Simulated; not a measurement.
# SiF and SiCl: how the bands change down the column

SiF and SiCl in single layers of one structure, both computed with PBEsol. They differ in one element alone, F and Cl, which stand in one column of the periodic table. Each panel has its zero at its own valence-band top.

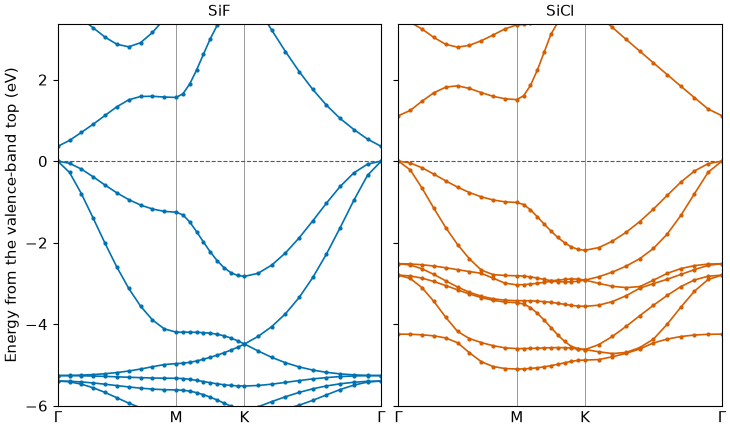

| compound | a (Å) | gap on the path (eV) | kind | valence top | conduction bottom |
| --- | --- | --- | --- | --- | --- |
| SiF | 3.84 | 0.36 | direct | Γ | Γ |
| SiCl | 3.84 | 1.11 | direct | Γ | Γ |

From SiF to SiCl the gap rises, from 0.36 to 1.11 eV. Both gaps are direct on this path.

What the underlying runs cost (SCF and bands, PBEsol, 4 atoms, k-mesh 6×6×1, cutoff 420 eV), all on 8 threads of Arm Neoverse V2, shared host:

| formula | wall time |
| --- | --- |
| SiF | 1.6 s |
| SiCl | 1.4 s |
